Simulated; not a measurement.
GeH₂Cl₂: geometry relaxation

GeH₂Cl₂, SMILES [Cl][GeH2][Cl], computed with PBE/def2-SVP, RKS.

The geometry comes from this level: PBE0-D4/def2-TZVP. Figures and captions count atoms from 1; the log counts them from 0 in places.

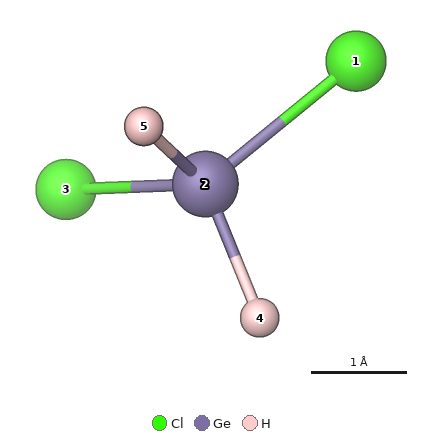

Fig. 1: The starting structure (ball-and-stick view, seen at a tilt; atoms are numbered from 1 in the order of the input). Sticks mark near contacts.

Input file:
```yaml
crystal:
  periodic: [false, false, false]
  atoms:
    - symbol: Cl
      position_ang: [-1.771500, -0.157700, 0.977200]
    - symbol: Ge
      position_ang: [0.027400, 0.080300, -0.156400]
    - symbol: Cl
      position_ang: [1.579400, -1.030200, 0.811000]
    - symbol: H
      position_ang: [-0.198900, -0.525000, -1.541400]
    - symbol: H
      position_ang: [0.413600, 1.558900, -0.131900]
basis:
  gaussian:
    orbitals: def2-SVP
hamiltonian:
  xc: {name: PBE}
relax:
  f_tol: 0.002
output: {orbitals: {seedname: orbitals}}
```

Launch command:
```bash
dft run input.yaml --threads 1 --pin off --max-ram 3480MiB --events-out events.jsonl --progress --plain --runs-dir runs
```

Output:
```
The last accepted step is kept in runs//last_step.txt (removed where the run ends without a failure and the disk answers)
Functional definition: PBE
  name "PBE"
  parameter kappa = 0.804
  parameter beta = 0.06672455060314922
  exchange = pbe_x(kappa = kappa, mu = beta*pi^2/3)
  correlation = pbe_c(beta = beta)
857 factors; their error is unknown
mean field evaluation 1: about -81563.4273 eV, gradient 2.4e1 eV
mean field evaluation 2: about -81563.0463 eV, gradient 3.1e1 eV
mean field evaluation 4: about -81564.2851 eV, gradient 1.1e0 eV
mean field evaluation 8: about -81564.2351 eV, gradient 4.5e-2 eV
mean field -81564.23505626 eV, -2997.4303520934 hartree, gradient 4.3e-5 eV, S^2 0.000000; 0 other end points of the search recorded, 0 dependent functions left out
the calculation of the forces begins
reference -81564.23508443 eV, -2997.4303531286 hartree; 34, 34 occupied and 44, 44 virtual orbitals, 857 factors
relax step   1: F+E_penalty+E_count = -81564.23505626 eV  Δ(F+E_penalty+E_count) = +0.000e0 eV  max|allowed force component| = 4.622e-1 eV/Å  Δτ_max = 0.0000 Å  (22 SCF iters, accepted)
these checks for a lower state are left out or cut short: starts, cluster_reference, orbital_swaps, neighbouring_geometries, increment
857 factors; their error is unknown
mean field evaluation 16: about -81564.3070 eV, gradient 9.1e-3 eV
mean field -81564.25511063 eV, -2997.4310890778 hartree, gradient 2.1e-5 eV, S^2 0.000000; 0 other end points of the search recorded, 0 dependent functions left out
the calculation of the forces begins
reference -81564.25513884 eV, -2997.4310901146 hartree; 34, 34 occupied and 44, 44 virtual orbitals, 857 factors
relax step   2: F+E_penalty+E_count = -81564.25511063 eV  Δ(F+E_penalty+E_count) = -2.005e-2 eV  max|allowed force component| = 4.330e-2 eV/Å  Δτ_max = 0.0333 Å  (23 SCF iters, accepted)
these checks for a lower state are left out or cut short: starts, cluster_reference, orbital_swaps, neighbouring_geometries, increment
857 factors; their error is unknown
mean field -81564.25550577 eV, -2997.4311035990 hartree, gradient 2.5e-5 eV, S^2 0.000000; 0 other end points of the search recorded, 0 dependent functions left out
the calculation of the forces begins
reference -81564.25553398 eV, -2997.4311046356 hartree; 34, 34 occupied and 44, 44 virtual orbitals, 857 factors
relax step   3: F+E_penalty+E_count = -81564.25550577 eV  Δ(F+E_penalty+E_count) = -3.951e-4 eV  max|allowed force component| = 7.640e-3 eV/Å  Δτ_max = 0.0082 Å  (23 SCF iters, accepted)
these checks for a lower state are left out or cut short: starts, cluster_reference, orbital_swaps, neighbouring_geometries, increment
857 factors; their error is unknown
mean field -81564.25552025 eV, -2997.4311041312 hartree, gradient 3.0e-5 eV, S^2 0.000000; 0 other end points of the search recorded, 0 dependent functions left out
the calculation of the forces begins
reference -81564.25554846 eV, -2997.4311051678 hartree; 34, 34 occupied and 44, 44 virtual orbitals, 857 factors
relax step   4: F+E_penalty+E_count = -81564.25552025 eV  Δ(F+E_penalty+E_count) = -1.448e-5 eV  max|allowed force component| = 4.121e-4 eV/Å  Δτ_max = 0.0017 Å  (17 SCF iters, accepted)
857 factors; their error is unknown
mean field evaluation 32: about -81562.8749 eV, gradient 3.2e1 eV
```

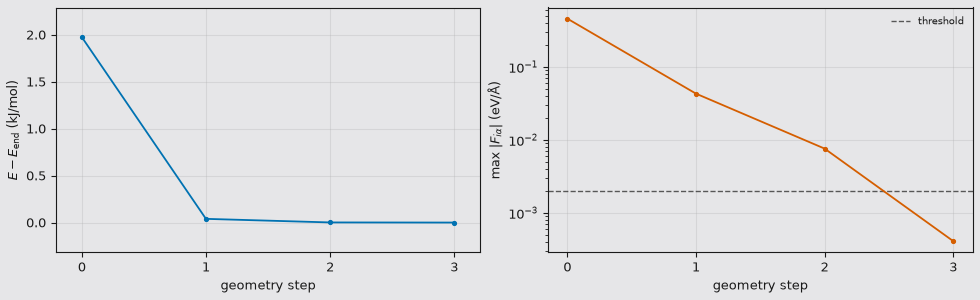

Fig. 2: Progress of the relaxation, step by step (the first geometry is step 0 here and step 1 in the log).

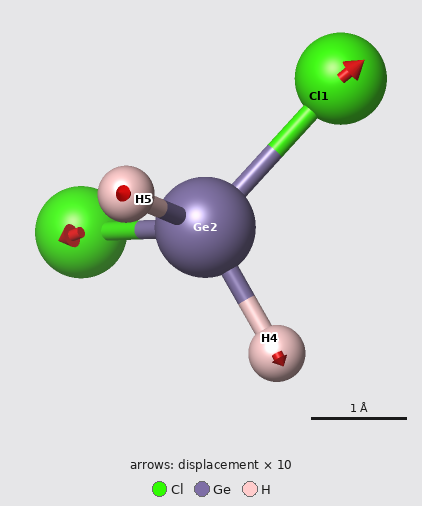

Fig. 3: The starting structure with the displacements as red arrows, magnified 10 times (ball-and-stick view, seen at a tilt). The two geometries are laid on each other by the best rigid fit. The energy falls by 1.97 kJ/mol in 3 geometry steps. The largest force component goes from 0.46 to 0.00041 eV/Å. The largest moves after the best rigid fit, 0.033 Å, are those of Cl1 and Cl3. Largest moves by element: Cl 0.033 Å, H 0.016 Å, Ge 0.001 Å. Distances before and after: Cl1–Ge2 2.140 → 2.169 Å, Ge2–H4 1.528 → 1.545 Å. (Atoms are counted from 1 in the order of the input.)

```
mean field -81564.25552025 eV, -2997.4311041312 hartree, gradient 3.0e-5 eV, S^2 0.000000; 1 other end points of the search recorded, 0 dependent functions left out
the calculation of the forces begins
reference -81564.25554846 eV, -2997.4311051678 hartree; 34, 34 occupied and 44, 44 virtual orbitals, 857 factors
Total energy: -81564.25554846 eV, -2997.4311051678 hartree
Atom 0 at    -1.802616    -0.154672     0.986249 Å, force    -0.000138    -0.000047     0.000130 eV/Å
Atom 1 at     0.027279     0.079633    -0.155334 Å, force     0.000050     0.000265    -0.000412 eV/Å
Atom 2 at     1.608738    -1.042905     0.817047 Å, force     0.000109    -0.000112     0.000119 eV/Å
Atom 3 at    -0.200875    -0.529761    -1.556215 Å, force     0.000029     0.000081     0.000172 eV/Å
Atom 4 at     0.417473     1.574004    -0.133248 Å, force    -0.000050    -0.000186    -0.000008 eV/Å
Dipole moment:     0.037773     0.206299    -0.321413 e Å
```

Trajectory as extended XYZ (Å, eV, eV/Å), 4 frames, from step=1 to step=4:
```
5
Properties=species:S:1:pos:R:3:forces:R:3 step=1 energy=-81564.23506
Cl   -1.7715   -0.1577    0.9772   -0.4622  -0.0429   0.2642
Ge    0.0274    0.0803   -0.1564    0.0246   0.1335  -0.2064
Cl    1.5794   -1.0302    0.8110    0.4050  -0.2686   0.2211
H    -0.1989   -0.5250   -1.5414   -0.0372  -0.0929  -0.2628
H     0.4136    1.5589   -0.1319    0.0697   0.2709  -0.0162
5
Properties=species:S:1:pos:R:3:forces:R:3 step=2 energy=-81564.25511
Cl   -1.8036   -0.1537    0.9853   -0.0245  -0.0090   0.0240
Ge    0.0268    0.0772   -0.1515    0.0040   0.0215  -0.0333
Cl    1.6099   -1.0425    0.8160    0.0191  -0.0204   0.0219
H    -0.1992   -0.5240   -1.5536   -0.0109  -0.0354  -0.0330
H     0.4160    1.5693   -0.1377    0.0123   0.0433   0.0203
5
Properties=species:S:1:pos:R:3:forces:R:3 step=3 energy=-81564.25551
Cl   -1.8024   -0.1544    0.9858   -0.0030  -0.0002   0.0016
Ge    0.0273    0.0800   -0.1559    0.0002   0.0010  -0.0016
Cl    1.6086   -1.0425    0.8166    0.0026  -0.0017   0.0013
H    -0.2013   -0.5314   -1.5562    0.0022   0.0076   0.0043
H     0.4177    1.5747   -0.1317   -0.0020  -0.0068  -0.0055
5
Properties=species:S:1:pos:R:3:forces:R:3 step=4 energy=-81564.25552
Cl   -1.8026   -0.1547    0.9862   -0.0001   0.0000   0.0001
Ge    0.0273    0.0796   -0.1553    0.0001   0.0003  -0.0004
Cl    1.6087   -1.0429    0.8170    0.0001  -0.0001   0.0001
H    -0.2009   -0.5298   -1.5562    0.0000   0.0001   0.0002
H     0.4175    1.5740   -0.1332   -0.0001  -0.0002   0.0000
```

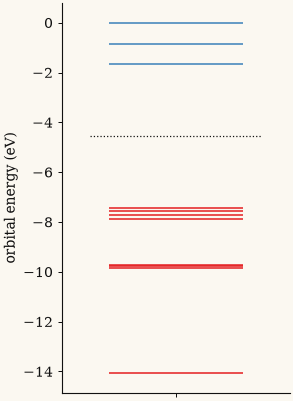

Fig. 4: Orbital energies near the frontier; the dotted line parts filled from empty levels, and levels within 0.02 eV of each other stand side by side. Highest filled −7.43 eV, lowest empty −1.64 eV, 5.79 eV apart.

Summary:

- outcome: converged
- total energy: −2997.431105 hartree
- basis functions: 78
- largest force: 0.000 eV/Å
- SCF solution under orbital rotations: stable
- HOMO: −7.43 eV
- LUMO: −1.64 eV
- dipole moment: 1.84 D
- hardware: 1 thread of Arm Neoverse V2, 24 GiB of memory available, shared host
- wall time: 7.2 s
- peak memory: 0.14 GiB
